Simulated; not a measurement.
# GaIr2: one candidate of a structure search, part 3 of 3

Where does this trial cell of GaIr2 go when cell and atoms are let free?

DFT PBE, scalar-relativistic, plane waves, PAW. The steps go on from the part before.

### Step 5. Full relaxation

The end of the coarse run is made exact in the group found at a tolerance of 0.06 Å and reduced to its primitive cell.

Input file input.yaml:

```yaml
crystal:
  lattice:
    - [0.0, 3.680862454, 3.680862454]
    - [3.680862454, 0.0, 3.680862454]
    - [3.680862454, 3.680862454, 0.0]
  atoms:
    - { symbol: Ga, position: [0.5, 0.5, 0.5] }
    - { symbol: Ga, position: [0.75, 0.75, 0.75] }
    - { symbol: Ir, position: [0.125, 0.125, 0.125] }
    - { symbol: Ir, position: [0.625, 0.125, 0.125] }
    - { symbol: Ir, position: [0.125, 0.125, 0.625] }
    - { symbol: Ir, position: [0.125, 0.625, 0.125] }
basis:
  ecutwfc: 420
kpoints:
  mp_grid: { grid: [10, 10, 10] }
hamiltonian:
  xc: pbe
scf:
  occupations: { method: gaussian, width: 0.1 }
output:
  forces: true
  stress: true
  eigenvalues: true
  write_density: true
  write_potential: true
  elf: true
  volumetric_format: npy
relax:
  adjacent_minimum: "off"
  f_tol: 0.01
  max_steps: 80
  cell: { stress_tol: 0.05 }
```

The run is started by

```console
> dft run input.yaml --threads 1 --pin off --max-ram 2560MiB --backend cpu --events-out ev --progress --plain --runs-dir out
```

Log:

```text
Warning: RAYON_NUM_THREADS=1 ignored (pool sized by the plan → 1); use --threads N
Engine: dft, aarch64-unknown-linux-gnu
Pseudopotentials: kind: paw
Pseudopotential: Ga, paw, valence charge 13, recommended cutoff 420 eV (normal), Ga.paw
Pseudopotential: Ir, paw, valence charge 17, recommended cutoff 420 eV (normal), Ir.paw
Functional definition: PBE
  parameter kappa = 0.804
  parameter beta = 0.06672455060314922
  exchange = pbe_x(kappa = kappa, mu = beta*pi^2/3)
  correlation = pbe_c(beta = beta)
Crystal: 6 atoms, lattice volume = 99.742 Å³
Basis set: ecut = 420 eV, 1917 PW (Γ), exchange–correlation on 72×72×72 points (8 copies of the dense FFT grid, shifted against one another)
Bands: 57, of which v1, the nominal top of the filled ones, is band 47 counted from 1 (46 counted from 0)
Symmetry: 48 space group operations
Space group: Fd-3m (ITA 227), of the structure as read, at distance tolerance 4.6e-5 Å
k-points: 47 of 1000
Non-local potential: Ga, projectors of the file, l = 0: 2, l = 1: 2, l = 2: 3, l = 3: 1
Non-local potential: Ir, projectors of the file, l = 0: 3, l = 1: 2, l = 2: 2, l = 3: 1
PAW form: soft (Blöchl's): semilocal exchange-correlation on the pseudo side does not see the compensation charge
PAW one-centre angular grid: Ga, 590 points (default); XC on 64 Gauss nodes
PAW one-centre angular grid: Ir, 590 points (default); XC on 64 Gauss nodes
Initial density: superposition of atomic densities (neutral atoms: chi_scale 0, normalization atom), corrected by the library's trained network
Initial wavefunctions: pseudopotential atomic-orbital guess
Functional: x = pbe(κ = 0.804, μ = 0.2195149727645171), c = pbe(β = 0.06672455060314922)
SCF iter   1: F=—  HF=-55305.007705 eV  |F-HF|=—  |Δ(HF+E_count)|=         —  Δρ=9.88e-3  dr2=1.20e-1  ethr=1.77e-3  ⟨swp⟩=5.3  Hψ=8767  notcnv=0  defer=20
preconditioner: auto → Kerker (q_TF=auto, 2.701 Å⁻¹)  [metal: Δε(μ)=0.032 eV  Ē_g=10.416 eV  σ=0.100 eV  W_gap=0.18  n_scr=26 (ndim 8)  ℏωp=29.3 eV  f_vac=0.000  D(μ)=8.49/eV (n_scr^D=112)]
SCF iter   2: F=—  HF=-55304.993248 eV  |F-HF|=—  |Δ(HF+E_count)|=   1.45e-2  Δρ=4.92e-3  dr2=3.93e-2  ethr=1.28e-4  ⟨swp⟩=1.0  Hψ=3102  notcnv=0  defer=21
SCF iter   3: F=—  HF=-55304.987210 eV  |F-HF|=—  |Δ(HF+E_count)|=   6.04e-3  Δρ=1.22e-3  dr2=3.26e-3  ethr=4.18e-5  ⟨swp⟩=2.3  Hψ=3995  notcnv=0  defer=21
SCF iter   4: F=—  HF=-55304.986231 eV  |F-HF|=—  |Δ(HF+E_count)|=   9.80e-4  Δρ=5.67e-4  dr2=4.20e-4  ethr=3.46e-6  ⟨swp⟩=2.0  Hψ=3646  notcnv=0  defer=21
SCF iter   5: F=—  HF=-55304.986058 eV  |F-HF|=—  |Δ(HF+E_count)|=   1.73e-4  Δρ=1.18e-4  dr2=1.09e-5  ethr=4.47e-7  ⟨swp⟩=2.0  Hψ=3788  notcnv=0  defer=21
SCF iter   6: F=—  HF=-55304.986060 eV  |F-HF|=—  |Δ(HF+E_count)|=   1.74e-6  Δρ=2.90e-5  dr2=6.42e-7  ethr=1.16e-8  ⟨swp⟩=2.0  Hψ=3842  notcnv=0  defer=21
SCF iter   7: F=-55304.986060 eV  HF=-55304.986060 eV  |F-HF|=4.65e-9  |Δ(HF+E_count)|=   8.97e-8  Δρ=6.58e-6  dr2=3.64e-8  ethr=1.06e-10  ⟨swp⟩=11.2  Hψ=16467  notcnv=0
SCF 1 converged in 7 iterations: F = -55304.986060 eV  dr2 = 3.64e-8
relax step   1: F+E_penalty+E_count = -55304.98605988 eV  Δ(F+E_penalty+E_count) = +0.000e0 eV  max|allowed force component| = 4.626e-18 eV/Å  Δτ_max = 0.0000 Å  P = +0.222 GPa  Ω = 99.742 Å³  (7 SCF iters, dr2 threshold 1.00e-7 eV, accepted)
Crystal: 6 atoms, lattice volume = 99.997 Å³
Initial density: handed on by an earlier stage of this run
Initial wavefunctions: those handed on with the density
iter 1 solved again at ethr=2.18e-8 eV; its pass at ethr=3.10e-3 eV (dr2=2.05e-5 eV) is discarded
SCF iter   1: F=—  HF=-55304.985914 eV  |F-HF|=—  |Δ(HF+E_count)|=         —  Δρ=1.55e-4  dr2=1.96e-5  ethr=2.18e-8  ⟨swp⟩=2.0  Hψ=10351  notcnv=0
preconditioner: auto → Kerker (q_TF=auto, 2.700 Å⁻¹)  [metal: Δε(μ)=0.020 eV  Ē_g=10.355 eV  σ=0.100 eV  W_gap=0.11  n_scr=26 (ndim 8)  ℏωp=29.2 eV  f_vac=0.000  D(μ)=8.55/eV (n_scr^D=112)]
SCF iter   2: F=—  HF=-55304.985909 eV  |F-HF|=—  |Δ(HF+E_count)|=   5.11e-6  Δρ=8.88e-5  dr2=8.51e-6  ethr=2.08e-8  ⟨swp⟩=1.0  Hψ=2679  notcnv=0
SCF iter   3: F=—  HF=-55304.985907 eV  |F-HF|=—  |Δ(HF+E_count)|=   1.88e-6  Δρ=1.47e-5  dr2=4.00e-7  ethr=9.06e-9  ⟨swp⟩=1.4  Hψ=2768  notcnv=0
iter 4 did not close the SCF: its close was put off for the readings that it lacked (scf_convergence_deferred on its scf_iter line)
SCF iter   4: F=-55304.985907 eV  HF=-55304.985907 eV  |F-HF|=5.09e-8  |Δ(HF+E_count)|=   7.20e-8  Δρ=4.52e-6  dr2=1.00e-8  ethr=4.25e-10  ⟨swp⟩=2.0  Hψ=4002  notcnv=0
iter 5 did not close the SCF: its close was put off for the readings that it lacked (scf_convergence_deferred on its scf_iter line)
SCF iter   5: F=-55304.985907 eV  HF=-55304.985907 eV  |F-HF|=2.60e-9  |Δ(HF+E_count)|=   1.98e-8  Δρ=1.97e-6  dr2=3.86e-9  ethr=1.07e-11  ⟨swp⟩=2.0  Hψ=4107  notcnv=0
SCF iter   6: F=-55304.985907 eV  HF=-55304.985907 eV  |F-HF|=1.46e-11  |Δ(HF+E_count)|=  3.20e-10  Δρ=6.02e-7  dr2=2.80e-10  ethr=4.11e-12  ⟨swp⟩=4.5  Hψ=13602  notcnv=0
SCF 2 converged in 6 iterations: F = -55304.985907 eV  dr2 = 2.80e-10
relax step   2: F+E_penalty+E_count = -55304.98590688 eV  Δ(F+E_penalty+E_count) = +1.530e-4 eV  max|allowed force component| = 5.474e-17 eV/Å  Δτ_max = 0.0000 Å  P = -0.260 GPa  Ω = 99.997 Å³  energy of the carried Pulay correction = -1.213e-4 eV  (6 SCF iters, dr2 threshold 1.23e-7 eV, rejected (line search))
Crystal: 6 atoms, lattice volume = 99.859 Å³
iter 1 solved again at ethr=5.98e-9 eV; its pass at ethr=3.10e-3 eV (dr2=5.62e-6 eV) is discarded
SCF iter   1: F=—  HF=-55304.986088 eV  |F-HF|=—  |Δ(HF+E_count)|=         —  Δρ=8.37e-5  dr2=5.60e-6  ethr=5.98e-9  ⟨swp⟩=2.0  Hψ=10357  notcnv=0
preconditioner: auto → Kerker (q_TF=auto, 2.701 Å⁻¹)  [metal: Δε(μ)=0.020 eV  Ē_g=10.364 eV  σ=0.100 eV  W_gap=0.11  n_scr=26 (ndim 8)  ℏωp=29.3 eV  f_vac=0.000  D(μ)=8.52/eV (n_scr^D=112)]
SCF iter   2: F=—  HF=-55304.986085 eV  |F-HF|=—  |Δ(HF+E_count)|=   2.95e-6  Δρ=4.80e-5  dr2=2.41e-6  ethr=5.95e-9  ⟨swp⟩=1.0  Hψ=2679  notcnv=0
SCF iter   3: F=—  HF=-55304.986085 eV  |F-HF|=—  |Δ(HF+E_count)|=   5.34e-7  Δρ=7.98e-6  dr2=1.19e-7  ethr=2.56e-9  ⟨swp⟩=1.4  Hψ=2813  notcnv=0
SCF iter   4: F=—  HF=-55304.986085 eV  |F-HF|=—  |Δ(HF+E_count)|=   1.41e-8  Δρ=3.45e-6  dr2=5.48e-9  ethr=1.27e-10  ⟨swp⟩=2.0  Hψ=4027  notcnv=0
SCF iter   5: F=—  HF=-55304.986085 eV  |F-HF|=—  |Δ(HF+E_count)|=   1.47e-8  Δρ=1.12e-6  dr2=1.10e-9  ethr=5.83e-12  ⟨swp⟩=2.0  Hψ=4069  notcnv=0
SCF iter   6: F=-55304.986085 eV  HF=-55304.986085 eV  |F-HF|=0.00e0  |Δ(HF+E_count)|=  3.13e-10  Δρ=2.93e-7  dr2=5.87e-11  ethr=1.00e-12  ⟨swp⟩=4.3  Hψ=13261  notcnv=0
SCF 3 converged in 6 iterations: F = -55304.986085 eV  dr2 = 5.87e-11
relax step   3: F+E_penalty+E_count = -55304.98608482 eV  Δ(F+E_penalty+E_count) = -2.494e-5 eV  max|allowed force component| = 6.630e-17 eV/Å  Δτ_max = 0.0000 Å  P = -0.001 GPa  Ω = 99.859 Å³  energy of the carried Pulay correction = -5.574e-5 eV  (6 SCF iters, accepted)
Initial wavefunctions: pseudopotential atomic-orbital guess (no wavefunctions were taken with the density)
iter 1 solved again at ethr=1.62e-7 eV; its pass at ethr=3.10e-3 eV (dr2=1.52e-4 eV) is discarded
SCF iter   1: F=—  HF=-55304.986148 eV  |F-HF|=—  |Δ(HF+E_count)|=         —  Δρ=3.10e-6  dr2=2.59e-9  ethr=1.62e-7  ⟨swp⟩=3.0  Hψ=14637  notcnv=0
eigensolver tolerance schedule: the retry pair's looser diagonalisation over-reported the residual by 58930.69 of it (diagonalisation noise at an unbounded share of the residual, at the tolerance the schedule requests for it); recorded, not acted on — ethr = c·dr2/N_el stays at c = 1.0e-1
SCF iter   2: F=—  HF=-55304.986139 eV  |F-HF|=—  |Δ(HF+E_count)|=   8.79e-6  Δρ=2.24e-6  dr2=1.38e-9  ethr=2.75e-12  ⟨swp⟩=3.1  Hψ=7111  notcnv=0
SCF iter   3: F=—  HF=-55304.986139 eV  |F-HF|=—  |Δ(HF+E_count)|=  4.37e-11  Δρ=7.19e-7  dr2=1.74e-10  ethr=1.47e-12  ⟨swp⟩=2.1  Hψ=3466  notcnv=0
iter 4 did not close the SCF: its close was put off for the readings that it lacked (scf_convergence_deferred on its scf_iter line)
SCF iter   4: F=-55304.986139 eV  HF=-55304.986139 eV  |F-HF|=2.18e-11  |Δ(HF+E_count)|=  6.55e-11  Δρ=1.60e-7  dr2=1.97e-11  ethr=1.00e-12  ⟨swp⟩=1.6  Hψ=2866  notcnv=0
iter 5 did not close the SCF: its close was put off for the readings that it lacked (scf_convergence_deferred on its scf_iter line)
SCF iter   5: F=-55304.986139 eV  HF=-55304.986139 eV  |F-HF|=0.00e0  |Δ(HF+E_count)|=  7.28e-12  Δρ=5.16e-8  dr2=1.82e-12  ethr=1.00e-12  ⟨swp⟩=1.0  Hψ=2679  notcnv=0
iter 6 did not close the SCF: its close was put off for the readings that it lacked (scf_convergence_deferred on its scf_iter line)
SCF iter   6: F=-55304.986139 eV  HF=-55304.986139 eV  |F-HF|=1.46e-11  |Δ(HF+E_count)|=  2.91e-11  Δρ=1.68e-8  dr2=2.94e-13  ethr=1.00e-12  ⟨swp⟩=1.0  Hψ=2679  notcnv=0
iter 7 did not close the SCF: its close was put off for the readings that it lacked (scf_convergence_deferred on its scf_iter line)
SCF iter   7: F=-55304.986139 eV  HF=-55304.986139 eV  |F-HF|=7.28e-12  |Δ(HF+E_count)|=  2.18e-11  Δρ=8.25e-9  dr2=8.45e-14  ethr=1.00e-12  ⟨swp⟩=1.0  Hψ=2679  notcnv=0
SCF iter   8: F=-55304.986139 eV  HF=-55304.986139 eV  |F-HF|=7.28e-12  |Δ(HF+E_count)|=  2.18e-11  Δρ=2.09e-9  dr2=7.49e-15  ethr=1.00e-12  ⟨swp⟩=2.1  Hψ=7605  notcnv=0
SCF 4 converged in 8 iterations: F = -55304.986139 eV  dr2 = 7.49e-15
relax step   4: F+E_penalty+E_count = -55304.98613925 eV  Δ(F+E_penalty+E_count) = -5.443e-5 eV  max|allowed force component| = 4.549e-17 eV/Å  Δτ_max = 0.0000 Å  P = -0.001 GPa  Ω = 99.859 Å³  stress off target by 1.44e-3 GPa  SCF on the basis re-selected at this cell (its energy is not comparable with the rows above)  (8 SCF iters)
basis re-selected at this cell: Δ(F+E_penalty+E_count) = -5.443e-5 eV, ΔP = -0.001 GPa vs the last step (what re-selecting the basis moved, of the pressure what is left beyond the Pulay correction that the steps carried, after the strain that the cell walked since its last selection, with what the two solves' SCF thresholds leave and, on support functions, any second-order correction that the steps lacked; it is no measure of the basis error at this ecutwfc). This SCF's stress stands 1.44e-3 GPa from its target on what of the cell is left free (relax.cell.stress_tol is 5.00e-2 GPa) and its largest allowed force component is 4.55e-17 eV/Å (relax.f_tol is 1.00e-2 eV/Å): within both
SCF converged after 8 iterations
Free energy (F): -55304.986139 eV
Harris-Foulkes:  -55304.986139 eV  (|F-HF|=7.28e-12)
Internal energy: -55304.943545 eV  (E = F + TS)
E sigma→0 (E₀):  -55304.964842 eV
Entropy (-TS):   -0.042594 eV (-7.099 meV/atom)
Fermi energy:    17.689415 eV
--- Per-component energies (eV) ---
  E_band       = -688.518906
  E_kinetic    = 2721.261505
  E_local      = -9055.239590  (includes V_loc(G=0)·N_el)
  E_nonlocal   = 1145.962446
  E_hartree    = 3783.285448
  E_xc         = -1205.929601
  E_vxc        = -1310.624518  (∫ρ·V_xc dr)
  E_paw        = -40875.188755  (= ΣΔE_a)
  E_vpaw       = -1756.449684  (= ΣTr[D̂ρ^β])
  E_aug_tail   = 0.000046  (compensation charges beyond the density's cutoff)
  E_ewald      = -11819.095044
  E_smearing   = -0.042594  (= −TS)
  E_closure    = 0.000000  (closes the sum)
  Σ components = -55304.986139   (vs F -55304.986139, Δ=0.00e0)
--- Forces (eV/Å), atoms counted from 1 ---
  atom   1  Ga    -0.00000000    -0.00000000     0.00000000
  atom   2  Ga     0.00000000     0.00000000     0.00000000
  atom   3  Ir     0.00000000     0.00000000    -0.00000000
  atom   4  Ir     0.00000000    -0.00000000    -0.00000000
  atom   5  Ir     0.00000000    -0.00000000    -0.00000000
  atom   6  Ir     0.00000000    -0.00000000     0.00000000
  max |Σ_I F_I| component: 9.25e-18 eV/Å
--- Stress (GPa, compression-positive) ---
       -0.001444       0.000000       0.000000
        0.000000      -0.001444       0.000000
        0.000000       0.000000      -0.001444
  P = ⅓ Tr σ = -0.0014 GPa (-0.014 kbar)
--- Band table (eV; the first three rows and the last of 47) ---
  k-point 0: bands = ["-74.3696", "-74.2906", "-74.2906", "-74.2906", "-32.1719", "-31.5091", "-31.5091", "-31.5091", "-31.2235", "-31.2235", "-30.9641", "-30.9641", "-30.9641", "-30.8758", "-30.8758", "-30.8758", "2.9002", "2.9002", "2.9002", "2.9067", "2.9067", "2.9742", "2.9742", "2.9742", "2.9752", "2.9752", "7.3304", "9.5495", "11.6436", "11.6436", "11.6436", "12.6653", "12.6653", "12.6653", "13.1027", "13.1027", "14.9916", "17.2258", "17.2258", "17.2258", "17.2915", "17.2915", "17.2915", "17.5555", "17.5555", "17.6011", "17.6011", "17.6011", "19.2169", "19.8672", "20.3077", "20.3077", "20.3077", "21.6192", "21.6192", "21.8576", "21.8576"]
  k-point 1: bands = ["-74.3682", "-74.2921", "-74.2906", "-74.2906", "-32.1564", "-31.5093", "-31.5029", "-31.5029", "-31.2201", "-31.2201", "-30.9814", "-30.9669", "-30.9669", "-30.8834", "-30.8834", "-30.8759", "2.8968", "2.8968", "2.9016", "2.9105", "2.9105", "2.9699", "2.9699", "2.9721", "2.9788", "2.9788", "7.4361", "9.6267", "11.6524", "11.7126", "11.7126", "12.4741", "12.7362", "12.7362", "13.1443", "13.1443", "15.2451", "16.5621", "16.8599", "16.8599", "17.1703", "17.1703", "17.2806", "17.3599", "17.3599", "17.4407", "18.0823", "18.0823", "19.5502", "19.8291", "19.9667", "19.9667", "20.3077", "21.1503", "21.1503", "22.1158", "22.6950"]
  k-point 2: bands = ["-74.3642", "-74.2962", "-74.2906", "-74.2906", "-32.1136", "-31.5100", "-31.4862", "-31.4862", "-31.2088", "-31.2088", "-31.0289", "-30.9784", "-30.9784", "-30.9014", "-30.9014", "-30.8758", "2.8934", "2.8934", "2.9041", "2.9148", "2.9148", "2.9656", "2.9656", "2.9680", "2.9815", "2.9815", "7.7457", "9.8335", "11.6714", "11.9013", "11.9013", "12.0682", "12.9222", "12.9222", "13.3010", "13.3010", "15.5171", "15.7315", "16.1924", "16.1924", "16.9260", "16.9260", "17.0170", "17.2525", "17.3425", "17.3425", "18.2537", "18.2537", "19.0596", "19.3107", "19.3107", "20.3075", "20.4933", "21.1884", "21.1884", "22.9321", "23.5546"]
  k-point 46: bands = ["-74.3302", "-74.3302", "-74.2907", "-74.2907", "-31.7631", "-31.7631", "-31.3560", "-31.3560", "-31.1818", "-31.1818", "-31.1094", "-31.1094", "-31.0014", "-31.0014", "-30.9441", "-30.9441", "2.8825", "2.8825", "2.9221", "2.9221", "2.9365", "2.9365", "2.9497", "2.9497", "2.9944", "2.9944", "10.5710", "10.5710", "11.1772", "11.1772", "13.0579", "13.0579", "13.1315", "13.1315", "13.5536", "13.5536", "14.5521", "14.5521", "14.5999", "14.5999", "15.7451", "15.7451", "15.9561", "15.9561", "16.9225", "16.9225", "17.8842", "17.8842", "18.0208", "18.0208", "20.3563", "20.3563", "21.1668", "21.1668", "24.6878", "24.6878", "25.2435"]
--- Relaxed structure (3 steps of the walk, 2 accepted, 1 SCFs on fresh bases) ---
  F+E_penalty+E_count = -55304.98613925 eV   max|allowed force component| = 4.549e-17 eV/Å   (the final SCF, on the basis selected at the relaxed cell)
  cell:  # Å, volume = 99.8593 Å³
    - [-4.076297626316472e-34, 3.6823026749187795, 3.6823026749187795]
    - [3.6823026749187795, -1.2738430082238977e-34, 3.6823026749187795]
    - [3.6823026749187795, 3.6823026749187795, -2.292917414803016e-34]
  atoms:
    - { symbol: Ga, position: [0.49999999999999994, 0.49999999999999994, 0.49999999999999994] }
    - { symbol: Ga, position: [0.75, 0.75, 0.75] }
    - { symbol: Ir, position: [0.12499999999999999, 0.12499999999999999, 0.12499999999999999] }
    - { symbol: Ir, position: [0.625, 0.125, 0.125] }
    - { symbol: Ir, position: [0.12499999999999999, 0.12499999999999999, 0.625] }
    - { symbol: Ir, position: [0.125, 0.625, 0.125] }
```

Run time: 56 s. Hardware: 1 thread of Arm Neoverse V2, shared host; peak memory 0.5 GiB.

Step by step:

```csv
step,E - E(step 1) (eV/cell),largest force component (eV/Å),pressure (GPa),volume (Å³)
1,0.0000,0.0000,0.22,99.74
2,0.0002,0.0000,-0.26,100.00
3,0.0000,0.0000,0.00,99.86
4,-0.0001,0.0000,0.00,99.86
```

Step 1 is the start. Step 4 repeats the geometry before it on a plane-wave basis chosen anew for that cell, so its energy need not be comparable with the rows above. Step 2 was tried and not accepted.

Lengths and angles in the start's conventional setting:

|  | before | after | change |
| --- | --- | --- | --- |
| a (Å) | 7.362 | 7.365 | 0.0 % |
| b (Å) | 7.362 | 7.365 | 0.0 % |
| c (Å) | 7.362 | 7.365 | 0.0 % |
| volume (Å³/atom) | 16.62 | 16.64 | +0.1 % |
| shortest distance (Å) | 2.603 | 2.604 | 0.0 % |
| space group (0.01 Å) | Fd-3m | Fd-3m | same |

The run keeps the 48 symmetry operations of the start, so it could not have lowered the symmetry.

The maps below are laid out on this run's own conventional cell (a, b, c = 7.365, 7.365, 7.365 Å).

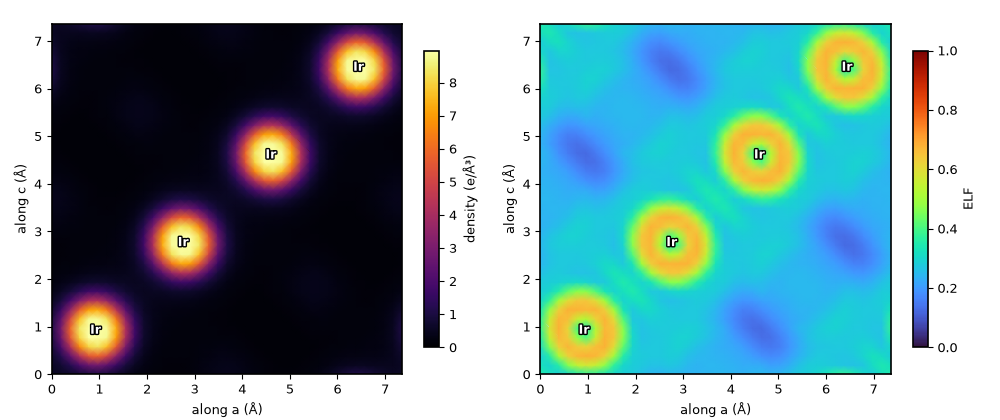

Density (left) and ELF (right) in a lattice plane of the grid's cell (edges 7.36 and 7.36 Å, at 0.125 of the third edge), which holds Ir. Only atoms in the plane are labelled. Both are smooth fields of the valence electrons: close to the nuclei they are not physical.

### Step 6. Results

This closing draws on all 3 parts. Changes of volume or cell count from the first structure of part 1.

```
                              quantity                                                                      value
symmetry at the end (tolerance 0.05 Å)                                                space group Fd-3m (No. 227)
                     conventional cell  a = 7.365 Å, b = 7.365 Å, c = 7.365 Å, α = 90.00°, β = 90.00°, γ = 90.00°
                                volume                                                              16.64 Å³/atom
              energy over the elements                                                              +0.39 eV/atom
                       gap on the mesh                                                               none (metal)
```

What this shows: The space group Fd-3m (No. 227) is kept, and the volume per atom grows by 10.5 % from the first guess. The formation energy is positive, so the separate elements lie lower. No finished test with a distortion of lower symmetry is shown, so the end may be a saddle point. Spin-orbit coupling is left out for Ir. Other magnetic orders were not searched.
